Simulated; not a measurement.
## Simulated STM of Cr(100)-(2x1)-Tl surface alloy

Wanted: filled- and empty-state images of Cr(100)-(2x1)-Tl surface alloy.

Calculated with an electronic-structure code; plane-wave DFT, PBE, built-in PAW, in the first sound run; inputs show where later runs differ.

**1. The structure**

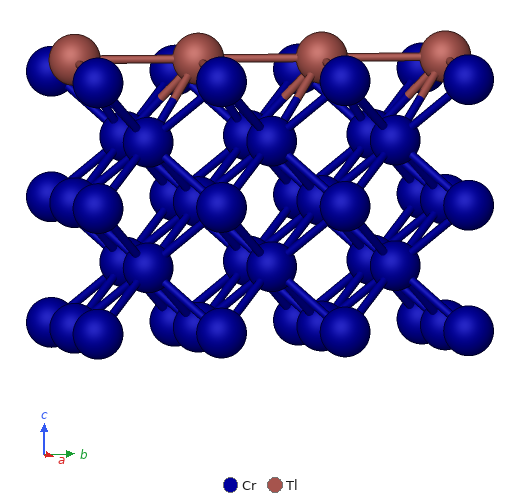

Start, viewed from the side, with the c axis up; chromium blue, thallium brown. 1×3×1 cells are drawn. Some periodic images of atoms are drawn too.

The cell holds 10 atoms: 9 Cr and 1 Tl. Its edges and angles: a = 5.760 Å, b = 2.880 Å, c = 23.156 Å, α = 90.0°, β = 90.0°, γ = 90.0°. Vacuum lies along c.

As a file:

```cif
data_structure
_symmetry_space_group_name_H-M 'P 1'
_symmetry_Int_Tables_number 1
_cell_length_a 5.7600
_cell_length_b 2.8800
_cell_length_c 23.1560
_cell_angle_alpha 90.000
_cell_angle_beta 90.000
_cell_angle_gamma 90.000
_cell_volume 384.13
loop_
_atom_site_label
_atom_site_type_symbol
_atom_site_fract_x
_atom_site_fract_y
_atom_site_fract_z
_atom_site_occupancy
Cr1 Cr 0.00000 0.00000 0.36708 1
Cr2 Cr 0.50000 0.00000 0.36708 1
Cr3 Cr 0.25000 0.50000 0.42926 1
Cr4 Cr 0.75000 0.50000 0.42926 1
Cr5 Cr 0.00000 0.00000 0.49145 1
Cr6 Cr 0.50000 0.00000 0.49145 1
Cr7 Cr 0.25000 0.50000 0.55364 1
Cr8 Cr 0.75000 0.50000 0.55364 1
Cr9 Cr 0.00000 0.00000 0.61582 1
Tl10 Tl 0.50000 0.00000 0.63292 1
```

**2. Relaxing the slab**

The structure is relaxed first, because levels and dipoles at a surface follow the positions of the outer atoms.

input.yaml reads:

```yaml
crystal:
  lattice:
    - [5.76, 0.0, 0.0]
    - [0.0, 2.88, 0.0]
    - [0.0, 0.0, 23.156]
  atoms:
    - { symbol: Cr, position: [0.0, 0.0, 0.367075488], spin: 2.0 }
    - { symbol: Cr, position: [0.5, 0.0, 0.367075488], spin: 2.0 }
    - { symbol: Cr, position: [0.25, 0.5, 0.4292623942], spin: -2.0 }
    - { symbol: Cr, position: [0.75, 0.5, 0.4292623942], spin: -2.0 }
    - { symbol: Cr, position: [0.0, 0.0, 0.4914493004], spin: 2.0 }
    - { symbol: Cr, position: [0.5, 0.0, 0.4914493004], spin: 2.0 }
    - { symbol: Cr, position: [0.25, 0.5, 0.5536362066], spin: -2.0 }
    - { symbol: Cr, position: [0.75, 0.5, 0.5536362066], spin: -2.0 }
    - { symbol: Cr, position: [0.0, 0.0, 0.6158231128], spin: 2.0 }
    - { symbol: Tl, position: [0.5, 0.0, 0.632924512] }
magnetization:
  spin_polarized: true
kpoints:
  mp_grid: { grid: [5, 10, 1] }
hamiltonian:
  xc: pbe
scf:
  occupations: { method: fermi_dirac, width: 0.1 }
  convergence: { dr2_threshold: 1.0e-08 }
efield:
  axis: 3
  dipole_correction: true
  ramp_position: 0.97
  ramp_width: 0.06
relax:
  f_tol: 0.015
  max_steps: 90
  constraints: [{ sites: [0, 1, 2, 3] }]
output:
  write_potential: true
  write_density: true
  volumetric_format: npy
```

Launch:

```bash
$ dft run input.yaml --threads 4 --pin off --max-ram 6144MiB --backend cpu --events-out ev --progress --plain --runs-dir out
```

Numbers of over 12 decimals in the logs are rounded to 6 here.

Log:

```text
Engine: dft, x86_64-unknown-linux-gnu
Pseudopotentials: kind: paw
Pseudopotential: Cr, paw, valence charge 14, recommended cutoff 420 eV (normal), Cr.paw
Pseudopotential: Tl, paw, valence charge 13, recommended cutoff 420 eV (normal), Tl.paw
Functional definition: PBE
  parameter kappa = 0.804
  parameter beta = 0.066725
  exchange = pbe_x(kappa = kappa, mu = beta*pi^2/3)
  correlation = pbe_c(beta = beta)
Crystal: 10 atoms, lattice volume = 384.130 Å³
Basis set: ecut = 420 eV, 7523 PW (Γ), exchange–correlation on 80×40×320 points (8 copies of the dense FFT grid, shifted against one another)
Bands: 95, of which v1, the nominal top of the filled ones, is band 70 counted from 1 (69 counted from 0)
Symmetry: 4 space group operations
k-points: 18 of 50
Non-local potential: Cr, projectors of the file, l = 0: 3, l = 1: 2, l = 2: 3, l = 3: 1
Non-local potential: Tl, projectors of the file, l = 0: 2, l = 1: 2, l = 2: 2, l = 3: 1
PAW form: soft (Blöchl's): semilocal exchange-correlation on the pseudo side does not see the compensation charge
PAW one-centre angular grid: Cr, 590 points (default); XC on 64 Gauss nodes
PAW one-centre angular grid: Tl, 590 points (default); XC on 64 Gauss nodes
Initial density: superposition of atomic densities (neutral atoms: chi_scale 0, normalization atom)
Starting moments: Σ|m| = 18 μB on 9 of 10 sites
Initial wavefunctions: pseudopotential atomic-orbital guess
Functional: x = pbe(κ = 0.804, μ = 0.219515), c = pbe(β = 0.066725)
SCF iter   1: F=—  HF=-41854.705213 eV  |F-HF|=—  |Δ(HF+E_count)|=         —  Δρ=5.68e-2 (↑5.32e-2 ↓5.68e-2)  dr2=5.91e1  dr2_m=7.89e-1  M=2.658 μB ∫|m|=14.118 μB  β_m=0.91  ethr=3.10e-3  p=-0.000 e·Å  D=-1.10e-6 V/Å  ΔV_dip=0.00 eV  dr2_dipole=3.48e-2  V_vac-E_F(+/−)=6.22/6.22 eV  ⟨swp⟩=10.1  Hψ=16765  notcnv=0
Mixer restart at iter 1: flushing history
efield: sawtooth ramp at fractional position 0.9700 (set: `efield.ramp_position`, or a place that a band, a saddle search or an elastic batch's reference lends), width 0.0600; the density the first Hamiltonian is built on has a dipole p = -0.000 e·Å; the dipole correction subtracts the counter field D = -1.10e-6 V/Å, which shifts the + side's vacuum level by +0.00 eV against the − side's; the planar-averaged density in the ramp window peaks in size at 4.3e-6 e/Å³
preconditioner: auto → LDOS  [metal: Δε(μ)=0.007 eV  Ē_g=6.124 eV  σ=0.100 eV  W_gap=0.02  n_scr=66 (ndim 8)  ℏωp=15.5 eV  f_vac=0.583  D(μ)=6.80/eV (n_scr^D=34)]
spin=Collinear: LDOS preconditioning applied to the charge; magnetization (m = ρ↑ − ρ↓) channel mixes plain (no charge-response kernel on spin).
SCF iter   2: F=—  HF=-41838.654193 eV  |F-HF|=—  |Δ(HF+E_count)|=    1.61e1  Δρ=2.12e-2 (↑1.62e-2 ↓2.12e-2)  dr2=8.52e0  dr2_m=2.41e-1  M=2.928 μB ∫|m|=15.335 μB  β_m=0.35  ethr=3.10e-3  p=-0.042 e·Å  D=-1.98e-2 V/Å  ΔV_dip=0.46 eV  dr2_dipole=4.82e-3  V_vac-E_F(+/−)=5.50/5.04 eV  ⟨swp⟩=3.1  Hψ=8834  notcnv=0  defer=34
density mixer auto → msr1: a metal under ldos (density of states about μ 2.11 of a free-electron gas's, 66 screened modes)
SCF iter   3: F=—  HF=-41837.198992 eV  |F-HF|=—  |Δ(HF+E_count)|=    1.46e0  Δρ=1.36e-2 (↑1.13e-2 ↓1.36e-2)  dr2=9.31e-1  dr2_m=3.53e-1  M=3.205 μB ∫|m|=15.799 μB  β_m=0.59  ethr=3.10e-3  p=-0.051 e·Å  D=-2.42e-2 V/Å  ΔV_dip=0.56 eV  dr2_dipole=4.10e-2  V_vac-E_F(+/−)=4.90/4.34 eV  ⟨swp⟩=2.7  Hψ=5814  notcnv=0  defer=10
SCF iter   4: F=—  HF=-41837.369231 eV  |F-HF|=—  |Δ(HF+E_count)|=   1.70e-1  Δρ=5.87e-3 (↑5.87e-3 ↓5.70e-3)  dr2=3.22e-2  dr2_m=1.10e-1  M=3.717 μB ∫|m|=16.261 μB  β_m=0.80  ethr=6.70e-4  p=-0.028 e·Å  D=-1.31e-2 V/Å  ΔV_dip=0.30 eV  dr2_dipole=2.37e-6  V_vac-E_F(+/−)=4.26/3.95 eV  ⟨swp⟩=3.3  Hψ=6124  notcnv=0  defer=10
SCF iter   5: F=—  HF=-41837.968599 eV  |F-HF|=—  |Δ(HF+E_count)|=         —  Δρ=1.94e-2 (↑1.94e-2 ↓1.63e-2)  dr2=1.14e-1  dr2_m=1.10e0  M=4.827 μB ∫|m|=18.978 μB  β_m=1.00  ethr=2.32e-5  p=-0.021 e·Å  D=-9.72e-3 V/Å  ΔV_dip=0.23 eV  dr2_dipole=1.45e-3  V_vac-E_F(+/−)=4.04/3.82 eV  ⟨swp⟩=3.1  Hψ=7805  notcnv=0  defer=9  κ⁻¹=8.6e-4(r=3)
SCF iter   6: F=—  HF=-41837.763734 eV  |F-HF|=—  |Δ(HF+E_count)|=   2.05e-1  Δρ=5.81e-3 (↑5.45e-3 ↓5.81e-3)  dr2=2.58e-1  dr2_m=4.65e-2  M=4.862 μB ∫|m|=19.438 μB  β_m=0.80  ethr=3.60e-5  p=-0.020 e·Å  D=-9.42e-3 V/Å  ΔV_dip=0.22 eV  dr2_dipole=7.77e-3  V_vac-E_F(+/−)=4.04/3.82 eV  ⟨swp⟩=2.7  Hψ=7617  notcnv=0  defer=12
SCF iter   7: F=—  HF=-41837.706102 eV  |F-HF|=—  |Δ(HF+E_count)|=   5.76e-2  Δρ=2.28e-3 (↑2.25e-3 ↓2.28e-3)  dr2=4.27e-2  dr2_m=1.24e-2  M=4.843 μB ∫|m|=19.059 μB  β_m=0.64  ethr=3.60e-5  p=-0.014 e·Å  D=-6.69e-3 V/Å  ΔV_dip=0.15 eV  dr2_dipole=4.52e-3  V_vac-E_F(+/−)=4.02/3.87 eV  ⟨swp⟩=2.4  Hψ=6996  notcnv=0  defer=13
SCF iter   8: F=—  HF=-41837.696545 eV  |F-HF|=—  |Δ(HF+E_count)|=   9.56e-3  Δρ=1.10e-3 (↑9.65e-4 ↓1.10e-3)  dr2=6.21e-3  dr2_m=3.07e-3  M=4.837 μB ∫|m|=19.028 μB  β_m=0.67  ethr=3.07e-5  p=-0.018 e·Å  D=-8.64e-3 V/Å  ΔV_dip=0.20 eV  dr2_dipole=4.79e-4  V_vac-E_F(+/−)=4.01/3.81 eV  ⟨swp⟩=2.0  Hψ=5774  notcnv=0  defer=16
SCF iter   9: F=—  HF=-41837.695448 eV  |F-HF|=—  |Δ(HF+E_count)|=   1.10e-3  Δρ=5.51e-4 (↑5.51e-4 ↓5.01e-4)  dr2=1.14e-3  dr2_m=7.93e-4  M=4.851 μB ∫|m|=19.043 μB  β_m=0.72  ethr=4.47e-6  p=-0.021 e·Å  D=-9.93e-3 V/Å  ΔV_dip=0.23 eV  dr2_dipole=3.98e-5  V_vac-E_F(+/−)=4.01/3.78 eV  ⟨swp⟩=3.2  Hψ=6229  notcnv=0  defer=14
SCF iter  10: F=—  HF=-41837.695260 eV  |F-HF|=—  |Δ(HF+E_count)|=   1.87e-4  Δρ=1.98e-4 (↑1.98e-4 ↓8.34e-5)  dr2=3.11e-4  dr2_m=3.57e-5  M=4.863 μB ∫|m|=19.083 μB  β_m=0.71  ethr=8.21e-7  p=-0.022 e·Å  D=-1.04e-2 V/Å  ΔV_dip=0.24 eV  dr2_dipole=6.61e-9  V_vac-E_F(+/−)=3.99/3.75 eV  ⟨swp⟩=2.6  Hψ=5457  notcnv=0  defer=14
SCF iter  11: F=—  HF=-41837.695261 eV  |F-HF|=—  |Δ(HF+E_count)|=   7.58e-7  Δρ=1.10e-4 (↑9.63e-5 ↓1.10e-4)  dr2=6.38e-5  dr2_m=2.32e-5  M=4.864 μB ∫|m|=19.088 μB  β_m=0.64  ethr=2.24e-7  p=-0.023 e·Å  D=-1.07e-2 V/Å  ΔV_dip=0.25 eV  dr2_dipole=1.42e-7  V_vac-E_F(+/−)=3.99/3.74 eV  ⟨swp⟩=2.4  Hψ=5678  notcnv=0  defer=15
SCF iter  12: F=—  HF=-41837.695259 eV  |F-HF|=—  |Δ(HF+E_count)|=   2.30e-6  Δρ=4.22e-5 (↑4.22e-5 ↓3.49e-5)  dr2=1.09e-5  dr2_m=3.47e-6  M=4.865 μB ∫|m|=19.086 μB  β_m=0.62  ethr=4.59e-8  p=-0.023 e·Å  D=-1.08e-2 V/Å  ΔV_dip=0.25 eV  dr2_dipole=1.06e-8  V_vac-E_F(+/−)=3.99/3.74 eV  ⟨swp⟩=2.6  Hψ=5560  notcnv=0  defer=15
[...]
SCF iter   2: F=—  HF=-41838.010566 eV  |F-HF|=—  |Δ(HF+E_count)|=   1.73e-4  Δρ=9.56e-5 (↑9.19e-5 ↓9.56e-5)  dr2=7.03e-5  dr2_m=5.06e-6  M=4.280 μB ∫|m|=19.472 μB  β_m=0.39  ethr=1.20e-7  p=-0.036 e·Å  D=-1.68e-2 V/Å  ΔV_dip=0.39 eV  dr2_dipole=1.69e-6  V_vac-E_F(+/−)=4.12/3.73 eV  ⟨swp⟩=2.0  Hψ=5097  notcnv=0  defer=18
density mixer auto → msr1: a metal under ldos (density of states about μ 1.85 of a free-electron gas's, 66 screened modes)
SCF iter   3: F=—  HF=-41838.010552 eV  |F-HF|=—  |Δ(HF+E_count)|=   1.37e-5  Δρ=5.36e-5 (↑5.13e-5 ↓5.36e-5)  dr2=1.08e-5  dr2_m=4.91e-6  M=4.278 μB ∫|m|=19.472 μB  β_m=0.61  ethr=5.06e-8  p=-0.036 e·Å  D=-1.68e-2 V/Å  ΔV_dip=0.39 eV  dr2_dipole=6.43e-8  V_vac-E_F(+/−)=4.12/3.73 eV  ⟨swp⟩=2.3  Hψ=4918  notcnv=0  defer=18
SCF iter   4: F=—  HF=-41838.010562 eV  |F-HF|=—  |Δ(HF+E_count)|=   1.01e-5  Δρ=1.33e-5 (↑1.33e-5 ↓1.20e-5)  dr2=2.18e-6  dr2_m=1.23e-7  M=4.279 μB ∫|m|=19.473 μB  β_m=0.65  ethr=7.80e-9  p=-0.036 e·Å  D=-1.68e-2 V/Å  ΔV_dip=0.39 eV  dr2_dipole=4.79e-8  V_vac-E_F(+/−)=4.12/3.73 eV  ⟨swp⟩=2.3  Hψ=6024  notcnv=0  defer=18
SCF iter   5: F=—  HF=-41838.010563 eV  |F-HF|=—  |Δ(HF+E_count)|=   1.06e-6  Δρ=8.60e-6 (↑7.78e-6 ↓8.60e-6)  dr2=4.93e-7  dr2_m=1.65e-7  M=4.279 μB ∫|m|=19.474 μB  β_m=0.74  ethr=1.57e-9  p=-0.036 e·Å  D=-1.68e-2 V/Å  ΔV_dip=0.39 eV  dr2_dipole=7.59e-8  V_vac-E_F(+/−)=4.12/3.73 eV  ⟨swp⟩=2.9  Hψ=6251  notcnv=0  defer=18
SCF iter   6: F=—  HF=-41838.010564 eV  |F-HF|=—  |Δ(HF+E_count)|=   5.02e-7  Δρ=3.70e-6 (↑3.70e-6 ↓3.57e-6)  dr2=2.76e-7  dr2_m=5.98e-9  M=4.279 μB ∫|m|=19.473 μB  β_m=0.60  ethr=3.55e-10  p=-0.036 e·Å  D=-1.68e-2 V/Å  ΔV_dip=0.39 eV  dr2_dipole=6.85e-8  V_vac-E_F(+/−)=4.12/3.73 eV  ⟨swp⟩=2.1  Hψ=5917  notcnv=0  defer=18
SCF iter   7: F=—  HF=-41838.010564 eV  |F-HF|=—  |Δ(HF+E_count)|=   4.74e-9  Δρ=1.74e-6 (↑1.74e-6 ↓1.74e-6)  dr2=1.13e-7  dr2_m=6.50e-9  M=4.279 μB ∫|m|=19.474 μB  β_m=0.54  ethr=1.99e-10  p=-0.036 e·Å  D=-1.68e-2 V/Å  ΔV_dip=0.39 eV  dr2_dipole=4.51e-8  V_vac-E_F(+/−)=4.12/3.73 eV  ⟨swp⟩=2.3  Hψ=4419  notcnv=0  defer=18
SCF iter   8: F=—  HF=-41838.010564 eV  |F-HF|=—  |Δ(HF+E_count)|=   1.13e-8  Δρ=8.34e-7 (↑8.34e-7 ↓6.76e-7)  dr2=8.45e-9  dr2_m=1.31e-9  M=4.279 μB ∫|m|=19.474 μB  β_m=0.54  ethr=8.16e-11  p=-0.036 e·Å  D=-1.68e-2 V/Å  ΔV_dip=0.39 eV  dr2_dipole=2.87e-9  V_vac-E_F(+/−)=4.12/3.73 eV  ⟨swp⟩=1.7  Hψ=3940  notcnv=0  defer=18
SCF iter   9: F=—  HF=-41838.010564 eV  |F-HF|=—  |Δ(HF+E_count)|=   3.94e-9  Δρ=5.14e-7 (↑5.14e-7 ↓4.71e-7)  dr2=1.87e-8  dr2_m=6.47e-11  M=4.279 μB ∫|m|=19.474 μB  β_m=0.61  ethr=6.08e-12  p=-0.036 e·Å  D=-1.68e-2 V/Å  ΔV_dip=0.39 eV  dr2_dipole=6.50e-9  V_vac-E_F(+/−)=4.12/3.73 eV  ⟨swp⟩=2.6  Hψ=5772  notcnv=0  defer=18
SCF iter  10: F=-41838.010564 eV  HF=-41838.010564 eV  |F-HF|=6.54e-9  |Δ(HF+E_count)|=  4.29e-10  Δρ=2.86e-7 (↑2.86e-7 ↓2.29e-7)  dr2=5.17e-9  dr2_m=3.01e-11  M=4.279 μB ∫|m|=19.474 μB  ethr=6.08e-12  p=-0.036 e·Å  D=-1.68e-2 V/Å  ΔV_dip=0.39 eV  dr2_dipole=1.57e-9  V_vac-E_F(+/−)=4.12/3.73 eV  ⟨swp⟩=6.3  Hψ=16650  notcnv=0
SCF 5 converged in 10 iterations: F = -41838.010564 eV  dr2 = 5.17e-9
relax step   5: F+E_penalty+E_count = -41838.01056379 eV  Δ(F+E_penalty+E_count) = -2.037e-4 eV  max|allowed force component| = 8.243e-3 eV/Å  Δτ_max = 0.0107 Å  (10 SCF iters, accepted)
NSCF: frozen V_eff on 18 k-points
the band table was solved once a step of the walk had ended and its energy, with any forces and stress, was formed, with the checks that follow a solve (15324 applications of the Hamiltonian). They found nothing against the state; the energy, forces and stress were not computed again (output.eigenvalues in the input reference)
WARN: The output density's exchange-correlation potential varies sharply where the density is thin. Do not read a vacuum level from v_tot or v_xc, or from such a field of the output density. On a cell that repeats whose density bears no net charge and no dipole along the vacuum's axis use v_es (v_loc + v_h of the components); under efield.dipole_correction with no amplitude use v_es + v_field, which holds any externa [...]
SCF converged after 10 iterations
Magnetization: 4.2788 μB (71.6394 up, 67.3606 down)
Absolute magnetization: 19.4741 μB (∫|ρ↑−ρ↓|, with the PAW one-centre terms)
Spin contamination: 4.8147 ħ² per cell (⟨S²⟩ above its minimum at these occupations)
Per-site moments (μB) at R_I (Å): [(2.629204, 1.028838), (2.659686, 1.028838), (-1.634667, 1.028838), (-1.634667, 1.028838), (1.295805, 1.019694), (1.473860, 1.026292), (-1.763126, 1.009622), (-1.763126, 1.009622), (2.323276, 1.009622), (-0.032797, 1.188)]
Free energy (F): -41838.010564 eV
Harris-Foulkes:  -41838.010564 eV  (|F-HF|=6.54e-9)
Internal energy: -41837.768769 eV  (E = F + TS)
E sigma→0 (E₀):  -41837.889666 eV
Entropy (-TS):   -0.241795 eV (-24.179 meV/atom)
Fermi energy:    3.584418 eV
Dipole field:    D = -0.016876 V/Å  (p = -0.035825 e·Å, saw-weighted, corrected)
Work function:   Φ+ = 4.1246 eV   Φ− = 3.7338 eV
Levels:          The Fermi level and band energies are counted from a zero that moves with the ramp; work functions are not
--- Per-component energies (eV) ---
  E_band       = -3332.096510
  E_kinetic    = 3416.921528
  E_local      = -198213.858364  (includes V_loc(G=0)·N_el)
  E_nonlocal   = 1046.229441
  E_hartree    = 97304.769455
  E_xc         = -1481.362544
  E_vxc        = -1736.877027  (∫ρ·V_xc dr)
  E_paw        = -20936.355290  (= ΣΔE_a)
  E_vpaw       = -2453.735997  (= ΣTr[D̂ρ^β])
  E_aug_tail   = 0.003409  (compensation charges beyond the density's cutoff)
  E_efield     = 0.000302  (sawtooth field / dipole correction)
  E_vefield    = -0.319415  (∫n·V_field dr)
  E_ewald      = 77025.883293
  E_smearing   = -0.241795  (= −TS)
  E_closure    = -0.000000  (closes the sum)
  Σ components = -41838.010564   (vs F -41838.010564, Δ=0.00e0)
--- Forces (eV/Å), atoms counted from 1 ---
  atom   1  Cr     0.00000000     0.00000000     0.47801656
  atom   2  Cr     0.00000000     0.00000000     0.39194258
  atom   3  Cr     0.01345794     0.00000000    -0.43160312
  atom   4  Cr    -0.01345794     0.00000000    -0.43160312
  atom   5  Cr     0.00000000     0.00000000    -0.00824284
  atom   6  Cr     0.00000000     0.00000000    -0.00687215
  atom   7  Cr     0.00074675     0.00000000     0.00272428
  atom   8  Cr    -0.00074675     0.00000000     0.00272428
  atom   9  Cr     0.00000000     0.00000000     0.00257093
  atom  10  Tl     0.00000000     0.00000000     0.00039342
  max |Σ_I F_I| component: 5.08e-5 eV/Å
--- Band table (eV; the first three rows and the last of 36) ---
  k-point 0 ↑: bands = [... 66 lower, 2.7648, 2.8493, 3.1032, 3.1146, 3.2994, 3.4882, 3.5133, 3.5429, ... 21 higher]
  k-point 1 ↑: bands = [... 66 lower, 2.8635, 2.9972, 3.0634, 3.0816, 3.1327, 3.3366, 3.5803, 3.6320, ... 21 higher]
  k-point 2 ↑: bands = [... 66 lower, 2.8517, 2.8825, 3.0213, 3.0844, 3.1739, 3.4396, 3.6660, 3.8123, ... 21 higher]
  k-point 17 ↓: bands = [... 66 lower, 3.1641, 3.8502, 4.2147, 4.6332, 4.6585, 4.6714, 4.7097, 4.7513, ... 21 higher]
--- Relaxed structure (5 steps of the walk, 5 accepted, 0 SCFs on fresh bases) ---
  F+E_penalty+E_count = -41838.01056379 eV   max|allowed force component| = 8.243e-3 eV/Å
  atoms:
    - { symbol: Cr, position: [0.0, 0.0, 0.367075] }
    - { symbol: Cr, position: [0.500000, 0.0, 0.367075] }
    - { symbol: Cr, position: [0.250000, 0.500000, 0.429262] }
    - { symbol: Cr, position: [0.75, 0.500000, 0.429262] }
    - { symbol: Cr, position: [0.0, 0.0, 0.492418] }
    - { symbol: Cr, position: [0.500000, 0.0, 0.493316] }
    - { symbol: Cr, position: [0.245834, 0.500000, 0.553978] }
    - { symbol: Cr, position: [0.754166, 0.500000, 0.553978] }
    - { symbol: Cr, position: [0.0, 0.0, 0.613692] }
    - { symbol: Tl, position: [0.500000, 0.0, 0.652326] }
```

Elapsed: 2.2 min, on 4 threads of AMD EPYC 9R14 (Zen 4), shared host; peak memory 1.8 GiB; 8.4 min of CPU time.

Relaxation path:

```tsv
step	energy less that of the first step (eV)	largest force component (eV/Å)
1	0.0000	1.5085
2	-0.2501	0.4878
3	-0.3117	0.1024
4	-0.3151	0.0223
5	-0.3153	0.0082
```

Forces are held to the 4 operations that the run works with; a distortion that breaks them can't arise in this run.

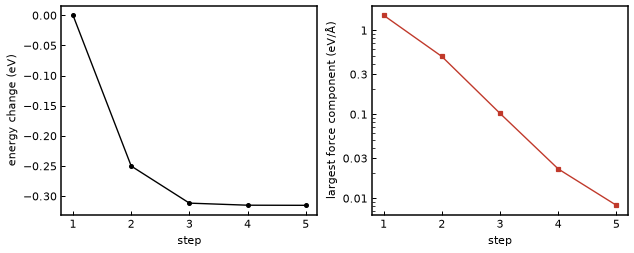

Energy and largest force along the relaxation.

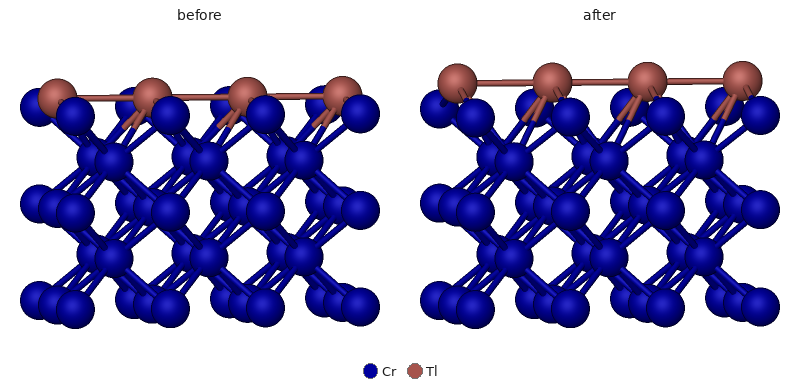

Before and after, at one scale.

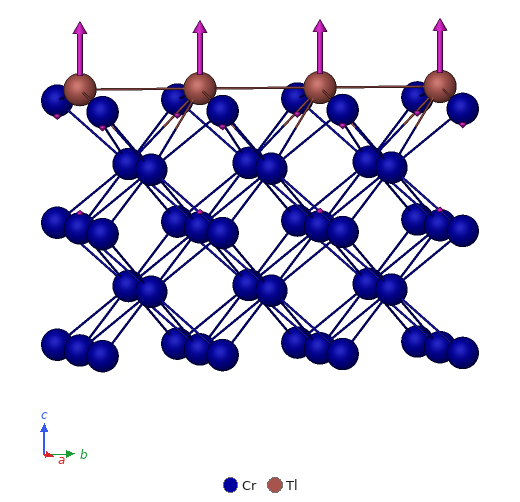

Displacements in the relaxation, exaggerated; the longest in the cell stands for 0.45 Å. 1×3×1 cells are drawn. Some periodic images of atoms are drawn too.

The atoms that moved most (Å):

```tsv
atom	dx	dy	dz	length
Tl10	0.000	0.000	0.449	0.449
Cr9	0.000	0.000	-0.049	0.049
Cr6	0.000	0.000	0.043	0.043
Cr7	-0.024	0.000	0.008	0.025
Cr8	0.024	0.000	0.008	0.025
Cr5	0.000	0.000	0.022	0.022
```

Numbers from this step:

- energy at zero smearing: -41837.8897 eV
- total moment: 4.279 μB
- work function, upper face: 4.125 eV
- work function, lower face: 3.734 eV
- dipole along the normal: -0.03582 e·Å
- step between the vacuum levels: 0.3908 eV

(Part 1 of 3 ends here.)

[Logs are printed without paths, hosts, clocks, repeated set-up lines and the standing remarks that a program may print on its own settings, such as how far it seeks lower states.]

[Hosts, paths, dates, database ids (printed as entryN), source tags and the programs' standing remarks are cut or masked in the printed files.]
